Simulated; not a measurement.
**Wannier-function calculation of CaO**

The run: Wannier-function calculation of CaO (Pm-3m, 2 atoms in the cell). Method and program: maximally localised Wannier functions of r2SCAN bands, plane waves, PAW, no spin polarisation.

The structure was built on a prototype by a generator. The geometry comes from this level: r2SCAN. It belongs to a series of runs on one base structure; here: anion p. Figures and captions count atoms from 1; the log counts them from 0 in places.

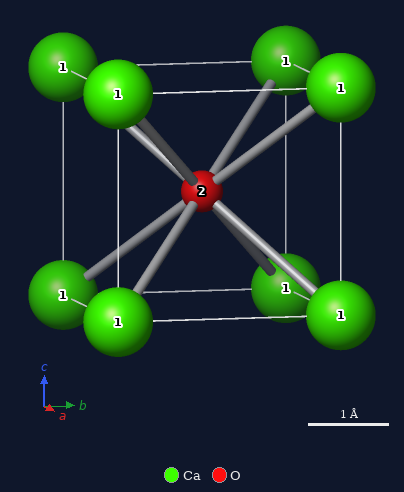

Fig. 1: The structure (ball-and-stick view of the cell of the calculation, seen slightly off an axis; atoms are numbered from 1 in the order of the input). An atom can appear more than once, as a periodic image. Near neighbours in the periodic cell (some may lie outside the picture): Ca has 8 O at 2.51 Å; O has 8 Ca at 2.51 Å.

Summary

```json
{"quantity": "outcome", "value": "converged"}
{"quantity": "space group (tolerance 0.01 Å)", "value": "Pm-3m (221)"}
{"quantity": "electrons treated", "value": "16"}
{"quantity": "free energy", "value": "−2393.1412 eV"}
{"quantity": "total spread of the Wannier functions", "value": "3.448 Å²"}
{"quantity": "Fermi energy", "value": "9.964 eV"}
{"quantity": "gap on the k-point mesh", "value": "3.28 eV"}
{"quantity": "hardware", "value": "4 threads of Arm Neoverse V2, 24 GiB of memory available, shared host"}
{"quantity": "wall time", "value": "1 s (CPU time 3.3 s)"}
{"quantity": "peak memory", "value": "0.3 GiB"}
```

The input
```yaml
crystal:
  lattice:
    - [2.9032089648, 0.0, 0.0]
    - [0.0, 2.9032089648, 0.0]
    - [0.0, 0.0, 2.9032089648]
  atoms:
    - { symbol: Ca, position: [0.0, 0.0, 0.0] }
    - { symbol: O, position: [0.5, 0.5, 0.5] }
kpoints:
  mp_grid: { grid: [8, 8, 8] }
  band_path:
    path:
      - [[0.0, 0.0, 0.0], [3.403069722662e-51, 0.5, -2.585426820373e-68], [0.5, 0.5, 6.080980748489e-35], [0.0, 0.0, 0.0], [0.5, 0.5, 0.5], [3.403069722662e-51, 0.5, -2.585426820373e-68]]
      - [[0.5, 0.5, 0.5], [0.5, 0.5, 6.080980748489e-35]]
    npoints: 10
hamiltonian:
  xc: r2scan
scf:
  occupations: { method: fixed }
  n_extra_bands: 6
output:
  forces: false
  stress: false
  eigenvalues: true
  wannier:
    kmesh: [6, 6, 6]
    projections: [{ species: O, l: p, shell: 2 }]
    minimise: true
    write_hr: true
    conv_tol: 1.0e-08
    max_iter: 3000
```

File wannier.win
```
! dft wannier90 interface
! projections by site (counted from 0) and shell: 1 2P
! states of the run's bands (counted from 1): 6-8
! their least projectability: 0.8798
num_bands = 3
num_wann  = 3
num_iter  = 2000
conv_tol = 1e-8
conv_window = 5
guiding_centres = true
write_hr = true

begin unit_cell_cart
Ang
             2.9032089648                      0.0                      0.0
                      0.0             2.9032089648                      0.0
                      0.0                      0.0             2.9032089648
end unit_cell_cart

begin atoms_frac
Ca                       0.0                      0.0                      0.0
O                        0.5                      0.5                      0.5
end atoms_frac

mp_grid = 6 6 6
```

Run as:
```bash
dft run input.yaml --threads 4 --pin off --max-ram 3686MiB --backend cpu --events-out ev --progress --plain --runs-dir out
```

The program's output
```
scf.n_extra_bands = 6 over 8 filled bands (N_el = 16.0): the run solves 14 bands
Engine: dft, aarch64-unknown-linux-gnu
Pseudopotentials: kind: paw
Pseudopotential: Ca, paw, valence charge 10, recommended cutoff 500 eV (meta_gga), Ca.paw
Pseudopotential: O, paw, valence charge 6, recommended cutoff 500 eV (meta_gga), O.paw
Functional definition: r2SCAN
  parameter k0 = 0.174
  parameter k1 = 0.065
  parameter a1 = 4.9479
  exchange = r2scan_x(k0 = k0, k1 = k1, a1 = a1)
  correlation = r2scan_c
Crystal: 2 atoms, lattice volume = 24.470 Å³
Basis set: ecut = 500 eV, 619 PW (Γ), exchange–correlation on 96×96×96 points (64 copies of the dense FFT grid, shifted against one another)
Bands: 14, of which v1, the nominal top of the filled ones, is band 8 counted from 1 (7 counted from 0)
Symmetry: 48 space group operations
Space group: Pm-3m (ITA 221), of the structure as read, at distance tolerance 2.9e-5 Å
k-points: 35 of 512
Non-local potential: Ca, projectors of the file, l = 0: 3, l = 1: 2, l = 2: 2
Non-local potential: O, projectors of the file, l = 0: 2, l = 1: 2, l = 2: 1
PAW form: soft (Blöchl's): semilocal exchange-correlation on the pseudo side does not see the compensation charge
PAW frozen core: Ca, regenerated for the run's functional (the file was generated under x = pbe(κ = 0.804, μ = 0.2195149727645171), c = pbe(β = 0.06672455060314922))
PAW frozen core: O, regenerated for the run's functional (the file was generated under x = pbe(κ = 0.804, μ = 0.2195149727645171), c = pbe(β = 0.06672455060314922))
PAW one-centre angular grid: Ca, 302 points (default); XC on 160 Gauss nodes
PAW one-centre angular grid: O, 302 points (default); XC on 160 Gauss nodes
Initial density: superposition of atomic densities (neutral atoms: chi_scale 0, normalization atom), corrected by the library's trained network
Initial wavefunctions: pseudopotential atomic-orbital guess
Functional: x = r2scan, c = r2scan; τ floored in thin density (d = 2e-4 eV/Å³)
SCF iter   1: F=—  HF=-2393.063070 eV  |F-HF|=—  |Δ(HF+E_count)|=         —  Δρ=1.49e-2  dr2=7.42e-2  dr2_τ=6.54e-2  ethr=1.77e-3  ⟨swp⟩=5.4  Hψ=2754  notcnv=0  defer=84
preconditioner: auto → none  [insulator: Δε(μ)=3.685 eV  Ē_g=20.399 eV  n_scr=6 (ndim 8)  ℏωp=28.1 eV  f_vac=0.000  ε∞_Penn≈2.9]
SCF iter   2: F=—  HF=-2393.147092 eV  |F-HF|=—  |Δ(HF+E_count)|=   8.40e-2  Δρ=1.29e-2  dr2=2.42e-2  dr2_τ=6.02e-3  ethr=4.64e-4  ⟨swp⟩=2.2  Hψ=1010  notcnv=0  defer=131
SCF iter   3: F=—  HF=-2393.141539 eV  |F-HF|=—  |Δ(HF+E_count)|=   5.55e-3  Δρ=2.80e-3  dr2=1.45e-3  dr2_τ=1.09e-4  ethr=1.51e-4  ⟨swp⟩=2.0  Hψ=656  notcnv=0  defer=137
SCF iter   4: F=—  HF=-2393.141175 eV  |F-HF|=—  |Δ(HF+E_count)|=   3.64e-4  Δρ=9.33e-4  dr2=8.50e-5  dr2_τ=1.98e-5  ethr=9.09e-6  ⟨swp⟩=2.9  Hψ=727  notcnv=0  defer=137
SCF iter   5: F=—  HF=-2393.141167 eV  |F-HF|=—  |Δ(HF+E_count)|=   8.59e-6  Δρ=1.15e-4  dr2=1.83e-6  dr2_τ=2.67e-7  ethr=5.31e-7  ⟨swp⟩=2.1  Hψ=609  notcnv=0  defer=73
SCF iter   6: F=-2393.141167 eV  HF=-2393.141167 eV  |F-HF|=1.03e-8  |Δ(HF+E_count)|=   3.78e-7  Δρ=1.45e-5  dr2=2.63e-8  dr2_τ=4.75e-9  ethr=6.25e-10  ⟨swp⟩=6.0  Hψ=2782  notcnv=0
SCF 1 converged in 6 iterations: F = -2393.141167 eV  dr2 = 2.63e-8
  greatest PAW one-centre occupation: 0.995 electrons in one spin orbital (limit 2), on the Ca atom at site 0 (counted from 0), in its partial waves of l = 0
```

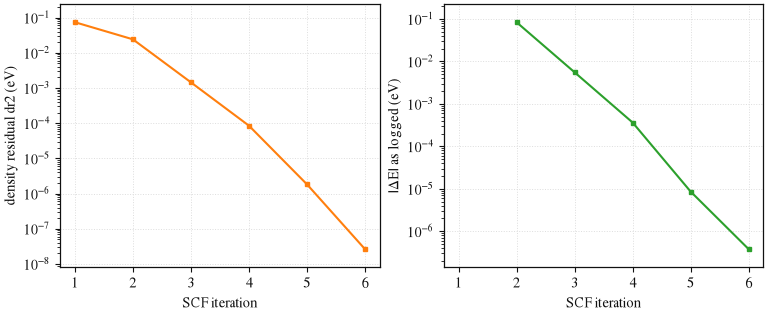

Fig. 2: Convergence of the self-consistent field: density residual dr2 and size of the energy change against the SCF iteration. The residual falls at every step.

```
NSCF: frozen V_eff on 62 k-points
NSCF: frozen V_eff on 23 k-points
the Wannier pass solved 23 of the 216 points of its mesh, and has the states at the others by symmetry: states obtained by the crystal's operations at points that were solved too leave a residual of 2.21e-13 eV (read by the count's bands and the next), within 4.76e-6 eV
SCF converged after 6 iterations
Free energy (F): -2393.141167 eV
Harris-Foulkes:  -2393.141167 eV  (|F-HF|=1.03e-8)
Internal energy: -2393.141167 eV  (E = F + TS)
E sigma→0 (E₀):  -2393.141167 eV
Fermi energy:    9.963996 eV
--- Per-component energies (eV) ---
  E_band       = -90.553241
  E_kinetic    = 457.541368
  E_local      = -781.968633  (includes V_loc(G=0)·N_el)
  E_nonlocal   = 110.401879
  E_hartree    = 252.999860
  E_xc         = -212.715763
  E_vxc        = -303.192596  (∫ρ·V_xc dr)
  E_paw        = -1023.550957  (= ΣΔE_a)
  E_vpaw       = -97.908525  (= ΣTr[D̂ρ^β])
  E_aug_tail   = 0.001024  (compensation charges beyond the density's cutoff)
  E_vtau       = 18.570937  (kinetic-family band-sum trace: ∫τ·v_τ [+ j·A + Jᵃ·Aᵃ] dr)
  E_ewald      = -1195.597339
  E_core_change = -0.252606  (= ΣΔE_core)
  E_smearing   = -0.000000  (= −TS)
  E_closure    = 0.000000  (closes the sum)
  Σ components = -2393.141167   (vs F -2393.141167, Δ=0.00e0)
--- Band table (eV; the first three rows and the last of 35) ---
  k-point 0: bands = ["-30.8509", "-10.4260", "-10.4260", "-10.4260", "-7.4434", "9.6580", "9.6580", "9.6580", "13.2399", "13.2399", "16.0679", "19.0329", "19.0329", "19.0329"]
  k-point 1: bands = ["-30.8270", "-10.7081", "-10.4078", "-10.4078", "-7.2176", "8.9326", "9.5897", "9.5897", "13.3659", "13.9259", "16.7111", "18.9692", "18.9692", "19.0756"]
  k-point 2: bands = ["-30.7687", "-11.2844", "-10.3634", "-10.3634", "-6.7592", "7.6193", "9.4206", "9.4206", "13.6936", "15.4753", "18.1335", "18.8523", "18.8523", "19.1810"]
  k-point 34: bands = ["-30.3957", "-11.1490", "-11.1490", "-11.1490", "-6.2423", "6.5154", "6.5154", "6.5154", "18.5836", "18.5836", "18.5836", "20.5488", "20.5488", "23.5650"]
Wannier search: line search 1 of at most 3000: gauge-dependent spread (as the search counts it) 0.0016124 Å², largest recent change 1.5e-5 Å² and fall left 6.1e-11 Å² against conv_tol 1.0e-8 Å², 0 stops escaped
```

File wannier.spreads.toml
```
omega_i_ang2 = 3.4459593703985902
omega_d_ang2 = 0.0000000000000000000000005860812298914134
omega_od_ang2 = 0.0016123984321329242
omega_total_ang2 = 3.447571768830723
least_projectability = 0.8798063407535207
b_vectors_match_mmn = true
n_iter = 6
converged = true
rejected_fitted_steps = 0

[[wannier]]
r = [1.4516044824000225, 1.4516044824000138, 1.451604482400009]
spread = 1.1491905895970698

[[wannier]]
r = [1.45160448239999, 1.451604482400001, 1.4516044823999927]
spread = 1.1491905896075902

[[wannier]]
r = [1.4516044823999847, 1.451604482399951, 1.451604482399951]
spread = 1.149190589626123

[[curvature_check]]
after_line_search = 6
omega_tilde_before_ang2 = 0.0016123984321329242
krylov_steps = 12
lowest_ritz_value_ang2 = 0.02799029846412931
residual_ang2 = 8.694283068398142e-11
settled = true
outcome = "no-negative-curvature"
```

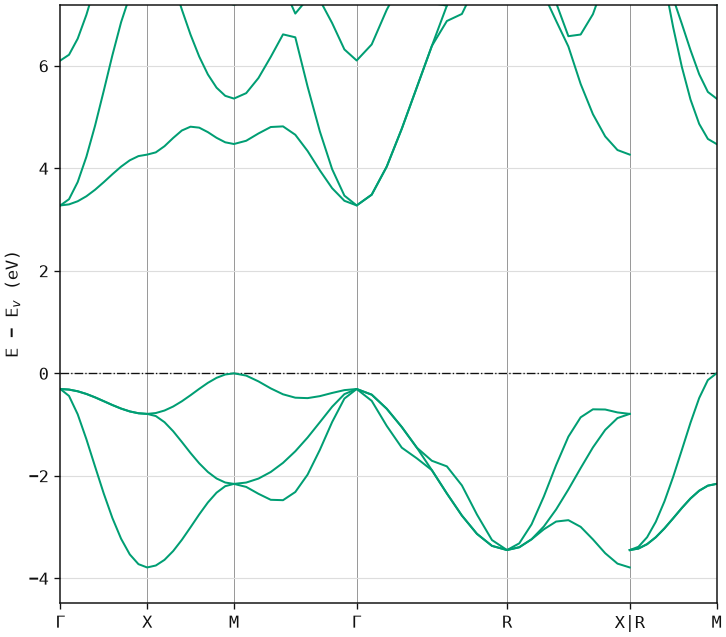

Fig. 3: Band structure along Γ–X–M–Γ–R–X|R–M, with energies from the valence-band top. There is a gap of 3.28 eV on this path, indirect, from M to Γ.
